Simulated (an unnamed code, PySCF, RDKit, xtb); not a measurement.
**CaBr: a search for the lowest isomer**

Task: start from the formula CaBr (odd number of electrons), draw up candidate structures, narrow them down in stages, and characterise the one that lies lowest at 200 K.

Plan: many cheap relaxations first (GFN2-xTB), then density-functional screening, relaxation at B3LYP-D3(BJ)/6-311G**, vibrations and a final energy. The numbers are computed, not measured.

## (1) Drawing up candidates

All bonding patterns within simple valence rules are listed by program: one Lewis structure each, at most two rings and one unusual centre or charged pair. O–O, O–halogen and N–halogen bonds and N–N–N chains are not drawn. That gives 1 candidate.

```
label    SMILES     spin
 c157  [Ca][Br]  doublet
```

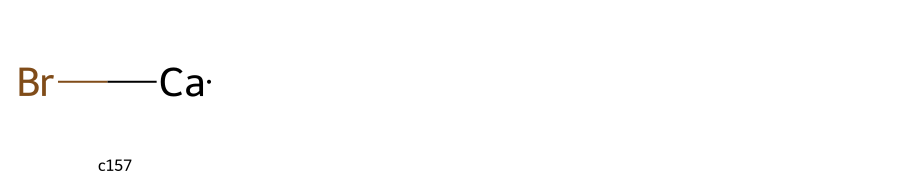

Structural formulas of the candidates.

Candidates are built by distance geometry, with a force field where one applies, in up to four conformers (letters a to d). 2 starts with atoms placed at random are added, to find patterns that the rules miss.

## (2) First filter: tight binding

All 3 starts are relaxed the same way. One of them, c007 (atoms placed at random), in full:

Contents of start.xyz:

```xyz
2
c007
Br     0.364980    -0.935770     0.749430
Ca     0.475710     1.071020    -0.891610
```

Started as:

```sh
$ xtb start.xyz --gfn 2 --opt --uhf 1
```

Standard output, shortened:

```text
* xtb version 6.7.1
[...]
          :  # basis functions                  20          :
[...]
          :  # electrons                         9          :
[...]
          :  Hamiltonian                  GFN2-xTB          :
[...]
          :  net charge                          0          :
          :  unpaired electrons                  1          :
[...]
   *** convergence criteria satisfied after 21 iterations ***
[...]
   *** GEOMETRY OPTIMIZATION CONVERGED AFTER 4 ITERATIONS ***
[...]
   *** convergence criteria satisfied after 3 iterations ***
[...]
         ::                     SUMMARY                     ::
         :::::::::::::::::::::::::::::::::::::::::::::::::::::
         :: total energy              -4.585958472394 Eh    ::
         :: gradient norm              0.000489903803 Eh/a0 ::
         :: HOMO-LUMO gap              4.287263062812 eV    ::
         ::.................................................::
         :: SCC energy                -4.588971835886 Eh    ::
         :: -> isotropic ES            0.041769050958 Eh    ::
         :: -> anisotropic ES          0.002714098733 Eh    ::
         :: -> anisotropic XC          0.000329685031 Eh    ::
         :: -> dispersion             -0.001199780641 Eh    ::
         :: repulsion energy           0.003013363492 Eh    ::
         :: add. restraining           0.000000000000 Eh    ::
         :: total charge              -0.000000000000 e     ::
         :::::::::::::::::::::::::::::::::::::::::::::::::::::
[...]
         5        1.0000           -0.2830566              -7.7024 (HOMO)
         6                         -0.1255026              -3.4151 (LUMO)
[...]
     #   Z          covCN         q      C6AA      α(0)
     1  35 Br       0.718    -0.469   197.528    22.657
     2  20 Ca       0.718     0.469  1298.393   145.032
[...]
     #   Z sym  total        # sym  WBO       # sym  WBO       # sym  WBO
 ---------------------------------------------------------------------------
     1  35 Br   0.957 --     2 Ca   0.957
     2  20 Ca   0.957 --     1 Br   0.957
 ---------------------------------------------------------------------------
[...]
molecular dipole:
                 x           y           z       tot (Debye)
 q only:        0.099       1.799      -1.471
   full:        0.105       1.901      -1.555       6.249
molecular quadrupole (traceless):
[...]
          | TOTAL ENERGY               -4.585958472394 Eh   |
          | GRADIENT NORM               0.000489903803 Eh/α |
          | HOMO-LUMO GAP               4.287263062812 eV   |
           -------------------------------------------------
[...]
```

## (3) The minima found

3 of the 3 relaxations converged; 2 ended on a minimum already found. 1 distinct structure remains:

```
label             start  SMILES after     spin  energy (kcal/mol)
 c690  random and drawn      [Ca][Br]  doublet                0.0
```

GFN2-xTB has no spin polarisation, so it can't rank spin states and is rough for open shells.

## (4) Screening with a density functional

A choice of the minima (the low ones first, few conformers of a pattern, up to a cap) and the lowest that fell apart get a single point at r2SCAN-D4/def2-SVP on the tight-binding geometry, and one at HF/STO-3G for comparison. The first, c690:

Contents of input.yaml:

```yaml
crystal:
  periodic: [false, false, false]
  atoms:
    - {symbol: Br, position_ang: [-1.060113, -0.978730, -0.006254]}
    - {symbol: Ca, position_ang: [0.084423, 1.262010, -0.763426]}
basis:
  gaussian: {orbitals: def2-SVP}
magnetization: {spin_polarized: true, initial_magnetization: 1}
scf: {lower_state_search: "off"}
hamiltonian: {xc: r2scan, dispersion: d4}
```

Started as:

```sh
$ dft run input.yaml --threads 1 --pin off --max-ram 2610MiB --events-out events.jsonl --progress --plain --runs-dir runs
```

Standard output, shortened:

```text
Warning: RAYON_NUM_THREADS=1 ignored (pool sized by the plan → 1); use --threads N
Functional definition: r2SCAN
  name "r2SCAN"
[...]
629 factors; their error is unknown
[...]
mean field -88474.14236575 eV, -3251.3647620138 hartree, gradient 1.8e-6 eV, S^2 0.750360; 0 other end points of the search recorded, 0 dependent functions left out
reference -88474.14240190 eV, -3251.3647633421 hartree; 28, 27 occupied and 28, 29 virtual orbitals, 629 factors
Total energy: -88474.15224344 eV, -3251.3651250120 hartree
Checks for a lower state left out: stability, starts, cluster_reference, orbital_swaps, neighbouring_geometries, increment
```

Run time: 7.2 s. Hardware: 1 thread of AMD EPYC (Zen 3), shared host.

Relative energies in kcal/mol, each column from its lowest structure that stays in one piece:

```
label    SMILES     spin  GFN2-xTB  HF/STO-3G  r2SCAN-D4/def2-SVP
 c690  [Ca][Br]  doublet       0.0        0.0                 0.0
```

## (5) Refinement at B3LYP-D3(BJ)/6-311G**

1 candidate is relaxed at B3LYP-D3(BJ)/6-311G** (chosen among the lowest in one piece). The first, c690:

Contents of input.yaml:

```yaml
crystal:
  periodic: [false, false, false]
  atoms:
    - {symbol: Br, position_ang: [-1.060113, -0.978730, -0.006254]}
    - {symbol: Ca, position_ang: [0.084423, 1.262010, -0.763426]}
basis:
  gaussian:
    orbitals: 6-311G_st__st_.json
magnetization:
  spin_polarized: true
  initial_magnetization: 1
hamiltonian:
  xc: {name: B3LYP}
  dispersion: d3bj
relax:
  f_tol: 0.003
```

The basis set 6-311G** is read from a file made from the Basis Set Exchange's data (not shown).

Started as:

```sh
$ dft run input.yaml --threads 1 --pin off --max-ram 2610MiB --events-out events.jsonl --progress --plain --runs-dir runs
```

Standard output, shortened:

```text
Warning: RAYON_NUM_THREADS=1 ignored (pool sized by the plan → 1); use --threads N
[...]
Functional definition: B3LYP
  name "B3LYP"
[...]
742 factors; integrals over basis functions are off by at most 3.3e-4 eV
[...]
mean field -88486.36855628 eV, -3251.8140662284 hartree, gradient 1.4e-5 eV, S^2 0.750212; 0 other end points of the search recorded, 0 dependent functions left out
[...]
reference -88486.36875364 eV, -3251.8140734814 hartree; 28, 27 occupied and 55, 56 virtual orbitals, 742 factors
relax step   1: F+E_penalty+E_count = -88486.48690782 eV  Δ(F+E_penalty+E_count) = +0.000e0 eV  max|allowed force component| = 9.635e-2 eV/Å  Δτ_max = 0.0000 Å  (30 SCF iters, accepted)
[...]
relax step   2: F+E_penalty+E_count = -88486.48776035 eV  Δ(F+E_penalty+E_count) = -8.525e-4 eV  max|allowed force component| = 9.458e-3 eV/Å  Δτ_max = 0.0083 Å  (28 SCF iters, accepted)
[...]
relax step   3: F+E_penalty+E_count = -88486.48776831 eV  Δ(F+E_penalty+E_count) = -7.956e-6 eV  max|allowed force component| = 2.656e-4 eV/Å  Δτ_max = 0.0007 Å  (23 SCF iters, accepted)
742 factors; integrals over basis functions are off by at most 3.2e-4 eV
[...]
mean field -88486.36931759 eV, -3251.8140942062 hartree, gradient 2.5e-5 eV, S^2 0.750210; 1 other end points of the search recorded, 0 dependent functions left out
[...]
reference -88486.36951456 eV, -3251.8141014446 hartree; 28, 27 occupied and 55, 56 virtual orbitals, 742 factors
Total energy: -88486.48796527 eV, -3251.8184544279 hartree
Atom 0 at    -1.056835    -0.972312    -0.008423 Å, force     0.000136     0.000266    -0.000090 eV/Å
Atom 1 at     0.081145     1.255592    -0.761257 Å, force    -0.000136    -0.000266     0.000090 eV/Å
Dipole moment:     0.426310     0.834617    -0.282027 e Å
```

Wall time 50 s (1 thread of AMD EPYC (Zen 3), shared host).

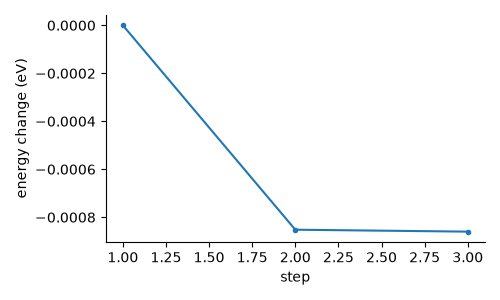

Energy along the run, all evaluated steps.

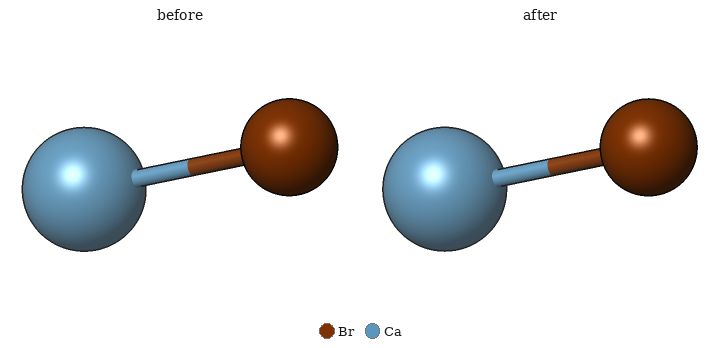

Before and after, at one scale.

After the run. Bond lengths: Br1–Ca2 2.613 Å.

## (6) Ranking at B3LYP-D3(BJ)/6-311G**

```
label     spin  r2SCAN-D4/def2-SVP (kcal/mol)  B3LYP-D3(BJ)/6-311G**, relaxed (kcal/mol)  time
 c690  doublet                            0.0                                        0.0  50 s
```

## (7) Are they minima? Harmonic frequencies

The lowest few in one piece go on as finalists. Harmonic vibrations at B3LYP-D3(BJ)/6-311G** test each finalist and give the zero-point energy and the thermal terms. The first, c690:

Contents of input.yaml:

```yaml
crystal:
  periodic: [false, false, false]
  atoms:
    - {symbol: Br, position_ang: [0.000000, 0.000000, -1.306265]}
    - {symbol: Ca, position_ang: [0.000000, 0.000000, 1.306265]}
basis:
  gaussian:
    orbitals: 6-311G_st__st_.json
magnetization:
  spin_polarized: true
  initial_magnetization: 1
hamiltonian:
  xc: {name: B3LYP}
  dispersion: d3bj
scf:
  lower_state_search: "off"
phonons: {}
```

The basis set 6-311G** is read from a file made from the Basis Set Exchange's data (not shown).

Started as:

```sh
$ dft run input.yaml --threads 1 --pin off --max-ram 2610MiB --events-out events.jsonl --progress --plain --runs-dir runs
```

Standard output, shortened:

```text
Warning: RAYON_NUM_THREADS=1 ignored (pool sized by the plan → 1); use --threads N
Functional definition: B3LYP
  name "B3LYP"
[...]
742 factors; integrals over basis functions are off by at most 3.2e-4 eV
[...]
mean field -88486.36931759 eV, -3251.8140942061 hartree, gradient 3.7e-6 eV, S^2 0.750210; 0 other end points of the search recorded, 0 dependent functions left out
[...]
reference -88486.36951455 eV, -3251.8141014444 hartree; 28, 27 occupied and 55, 56 virtual orbitals, 742 factors
[...]
742 factors; integrals over basis functions are off by at most 3.2e-4 eV
mean field -88486.36931760 eV, -3251.8140942064 hartree, gradient 1.8e-7 eV, S^2 0.750210; 0 other end points of the search recorded, 0 dependent functions left out
[...]
reference -88486.36951456 eV, -3251.8141014447 hartree; 28, 27 occupied and 55, 56 virtual orbitals, 742 factors
[...]
reference -88486.36950614 eV, -3251.8141011351 hartree; 28, 27 occupied and 55, 56 virtual orbitals, 742 factors
[...]
742 factors; integrals over basis functions are off by at most 3.2e-4 eV
mean field -88486.36927804 eV, -3251.8140927526 hartree, gradient 1.7e-6 eV, S^2 0.750210; 0 other end points of the search recorded, 0 dependent functions left out
[...]
reference -88486.36947494 eV, -3251.8140999885 hartree; 28, 27 occupied and 55, 56 virtual orbitals, 742 factors
Total energy: -88486.48796527 eV, -3251.8184544279 hartree
Atom 0 at     0.000000     0.000000    -1.306265 Å, force     0.000000    -0.000000     0.000306 eV/Å
Atom 1 at     0.000000     0.000000     1.306265 Å, force    -0.000000     0.000000    -0.000306 eV/Å
Dipole moment:     0.000000     0.000000     0.978704 e Å
Vibrations: 280.06 cm⁻¹, zero-point energy 0.017361 eV
Checks for a lower state left out: stability, starts, cluster_reference, orbital_swaps, neighbouring_geometries, increment
```

Run time: 83 s. Hardware: 1 thread of AMD EPYC (Zen 3), shared host.

## (8) Zero-point energy and free-energy terms

At 200 K and 1 atm, ideal gas, rigid rotor and harmonic oscillator:

```
label    SMILES     spin  point group  lowest mode (cm⁻¹)  zero-point (kcal/mol)  G − E (kcal/mol)
 c690  [Ca][Br]  doublet          C∞v                 280                    0.4              -9.5
```

## (9) Last filter: a higher level

Each finalist gets a single point at CCSD(T)/def2-TZVPP.

c690, CCSD(T)/def2-TZVPP:

Contents of input.yaml:

```yaml
crystal:
  periodic: [false, false, false]
  atoms:
    - {symbol: Br, position_ang: [0.000000, 0.000000, -1.306265]}
    - {symbol: Ca, position_ang: [0.000000, 0.000000, 1.306265]}
basis:
  gaussian:
    orbitals: def2-TZVPP
magnetization:
  spin_polarized: true
  initial_magnetization: 1
correlation:
  method: ccsd_t
  frozen_orbitals: {Ca: 5, Br: 9}
scf:
  omitted_lower_state_checks: [cluster_reference]
```

Started as:

```sh
$ dft run input.yaml --threads 1 --pin off --max-ram 2610MiB --events-out events.jsonl --progress --plain --runs-dir runs
```

Standard output, shortened:

```text
Warning: RAYON_NUM_THREADS=1 ignored (pool sized by the plan → 1); use --threads N
Functional definition: HF
  name "HF"
[...]
706 factors; integrals over basis functions are off by at most 9.4e-4 eV
[...]
mean field -88416.98558861 eV, -3249.2642891962 hartree, gradient 3.9e-6 eV, S^2 0.750485; 0 other end points of the search recorded, 0 dependent functions left out
14 core orbitals not correlated: weight in the atoms' cores, before any rotation towards them, 1.000 or more for the frozen orbitals, at most 0.000 for the correlated occupied ones
reference -88416.98558861 eV, -3249.2642891962 hartree; 14, 13 occupied and 56, 57 virtual orbitals, 706 factors
second order -12.57354096 eV of doubles, -0.00000000 eV of singles
cycle   1  -12.90761660 eV  change   -3.3e-1 eV  update   5.8e-2
[...]
cycle  10  -13.15477170 eV  change    2.4e-5 eV  update   1.8e-5
perturbative correction -0.34783285 eV, -0.0127826213 hartree
Total energy: -88430.48819315 eV, -3249.7605007607 hartree
Checks for a lower state left out: cluster_reference
```

Wall time 28 s (1 thread of AMD EPYC (Zen 3), shared host); peak memory 0.4 GiB.

## (10) Free energies and the winner

Energies in kcal/mol from c690; G adds the thermal terms to the CCSD(T)/def2-TZVPP energy. The columns left of the relaxed level are at the tight-binding geometries.

```
label    SMILES     spin  GFN2-xTB  HF/STO-3G  r2SCAN-D4/def2-SVP  B3LYP-D3(BJ)/6-311G**  HF/def2-TZVPP  MP2/def2-TZVPP  CCSD(T)/def2-TZVPP    G  share at equilibrium     T1
 c690  [Ca][Br]  doublet       0.0        0.0                 0.0                    0.0            0.0             0.0                 0.0  0.0               100.0 %  0.011
```

Lowest found: c690, `[Ca][Br]`, a doublet of point group C∞v. Bond lengths: Br1–Ca2 2.613 Å.

```xyz
2

Br    0.0000    0.0000   -1.3063
Ca    0.0000    0.0000    1.3063
```

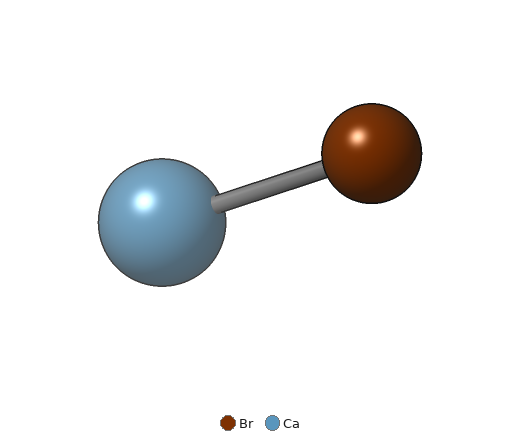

The lowest structure found, seen from a chosen angle (bromine brown, calcium blue).

## (11) Density, orbitals and dipole (PBE0/def2-TZVPD)

Contents of input.yaml:

```yaml
crystal:
  periodic: [false, false, false]
  atoms:
    - {symbol: Br, position_ang: [0.000000, 0.000000, -1.306265]}
    - {symbol: Ca, position_ang: [0.000000, 0.000000, 1.306265]}
basis:
  gaussian: {orbitals: def2-TZVPD}
total_charge: 0
magnetization: {spin_polarized: true, initial_magnetization: 1}
hamiltonian: {xc: pbe0}
output: {forces: true, orbitals: {seedname: orbitals}}
```

Started as:

```sh
$ dft run input.yaml --threads 1 --pin off --max-ram 2610MiB --events-out events.jsonl --progress --plain --runs-dir runs
```

Standard output, shortened:

```text
Warning: RAYON_NUM_THREADS=1 ignored (pool sized by the plan → 1); use --threads N
Functional definition: PBE0
  name "PBE0"
[...]
744 factors; integrals over basis functions are off by at most 9.2e-4 eV
[...]
mean field -88473.21450557 eV, -3251.3306637810 hartree, gradient 4.5e-5 eV, S^2 0.750239; 0 other end points of the search recorded, 0 dependent functions left out
[...]
reference -88473.21453808 eV, -3251.3306649756 hartree; 28, 27 occupied and 65, 66 virtual orbitals, 744 factors
Total energy: -88473.21453808 eV, -3251.3306649756 hartree
Atom 0 at     0.000000     0.000000    -1.306265 Å, force    -0.000000    -0.000000     0.122144 eV/Å
Atom 1 at     0.000000     0.000000     1.306265 Å, force     0.000000    -0.000000    -0.122144 eV/Å
Dipole moment:    -0.000000     0.000000     0.876456 e Å
```

Wall time 16 s (1 thread of AMD EPYC (Zen 3), shared host).

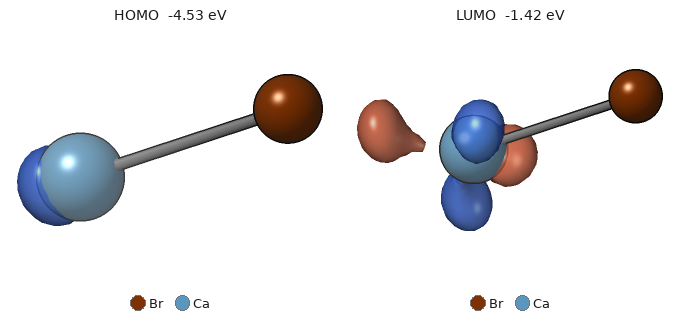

Frontier orbitals of this run (spin up), surfaces at ±0.2 Å^-3/2.

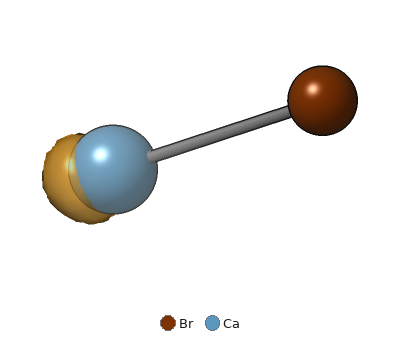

Spin density, surfaces at ±0.03 e/Å³.

## (12) Frequencies after a tight-binding relaxation (GFN2-xTB)

Contents of start.xyz:

```xyz
2
c690
Br     0.000000     0.000000    -1.306265
Ca     0.000000     0.000000     1.306265
```

Started as:

```sh
$ xtb start.xyz --gfn 2 --ohess tight --uhf 1
```

Standard output, shortened:

```text
* xtb version 6.7.1
[...]
          :  # basis functions                  20          :
[...]
          :  # electrons                         9          :
[...]
          :  Hamiltonian                  GFN2-xTB          :
[...]
          :  net charge                          0          :
          :  unpaired electrons                  1          :
[...]
   *** convergence criteria satisfied after 21 iterations ***
[...]
   *** GEOMETRY OPTIMIZATION CONVERGED AFTER 4 ITERATIONS ***
[...]
   *** convergence criteria satisfied after 3 iterations ***
[...]
         ::                     SUMMARY                     ::
         :::::::::::::::::::::::::::::::::::::::::::::::::::::
         :: total energy              -4.585959654641 Eh    ::
         :: gradient norm              0.000087600788 Eh/a0 ::
         :: HOMO-LUMO gap              4.284975999881 eV    ::
         ::.................................................::
         :: SCC energy                -4.588915118023 Eh    ::
         :: -> isotropic ES            0.041773310157 Eh    ::
         :: -> anisotropic ES          0.002726353554 Eh    ::
         :: -> anisotropic XC          0.000332557734 Eh    ::
         :: -> dispersion             -0.001199737848 Eh    ::
         :: repulsion energy           0.002955463382 Eh    ::
         :: add. restraining           0.000000000000 Eh    ::
         :: total charge               0.000000000000 e     ::
         :::::::::::::::::::::::::::::::::::::::::::::::::::::
[...]
         5        1.0000           -0.2832146              -7.7067 (HOMO)
         6                         -0.1257446              -3.4217 (LUMO)
[...]
     #   Z          covCN         q      C6AA      α(0)
     1  35 Br       0.718    -0.469   197.529    22.657
     2  20 Ca       0.718     0.469  1298.414   145.033
[...]
molecular dipole:
                 x           y           z       tot (Debye)
 q only:        0.000       0.000       2.328
   full:        0.000       0.000       2.465       6.264
molecular quadrupole (traceless):
[...]
          | TOTAL ENERGY               -4.585959654641 Eh   |
          | TOTAL ENTHALPY             -4.581623937185 Eh   |
          | TOTAL FREE ENERGY          -4.609915199969 Eh   |
          | GRADIENT NORM               0.000087586570 Eh/α |
[...]
```

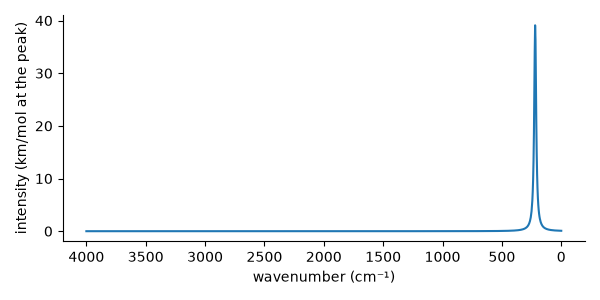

Harmonic infrared spectrum, unscaled, lines broadened by 10 cm⁻¹.

## (13) Electronic excitations (TD-CAM-B3LYP/def2-SVPD)

Contents of calc.py:

```python
from pyscf import gto, dft, tdscf

mol = gto.M(
    atom='Br 0.000000 0.000000 -1.306265; Ca 0.000000 0.000000 1.306265',
    spin=1,
    charge=0,
    verbose=3,
    max_memory=1860,
    basis='def2-svpd',
)

mf = dft.UKS(mol, xc='cam-b3lyp')
mf = mf.density_fit(auxbasis='def2-universal-jkfit')
mf.grids.level = 2
mf.max_cycle = 100
mf.kernel()
if not mf.converged:
    mf = mf.newton().run(mf.mo_coeff, mf.mo_occ)

e_final = mf.e_tot
print('E(%s) = %.9f' % ('CAM-B3LYP', e_final))

td = mf.TDA()
td.nstates = 5
td.kernel()
td.analyze()
roots = td.e * 27.211386
osc = td.oscillator_strength()
print('state   eV      nm      f')
for i, (w, f) in enumerate(zip(roots, osc), 1):
    print('%3d %9.4f %8.1f %9.5f' % (i, w, 1239.842 / w, f))
```

Started as:

```sh
$ OMP_NUM_THREADS=1 python calc.py
```

Standard output:

```text
WARN: HOMO -0.157005440468508 >= LUMO -0.157005440468506

converged SCF energy = -3251.56494556886  <S^2> = 0.75022522  2S+1 = 2.0002252
E(CAM-B3LYP) = -3251.564945569
Excitation energies (eV)
[1.88750029 1.88750029 1.90707281 1.90707886 1.91389247]

** Excitation energies and oscillator strengths **
state   eV      nm      f
  1    1.8875    656.9   0.13271
  2    1.8875    656.9   0.13271
  3    1.9071    650.1   0.00000
  4    1.9071    650.1   0.00000
  5    1.9139    647.8   0.10616
```

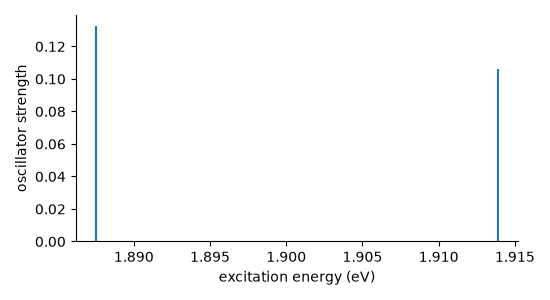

Vertical excitations as sticks.

The roots found:

```
excited state  energy (eV)  strength
            1        1.887    0.1327
            2        1.887    0.1327
            3        1.907    0.0000
            4        1.907    0.0000
            5        1.914    0.1062
```

(Part 1 of 2 ends here.)
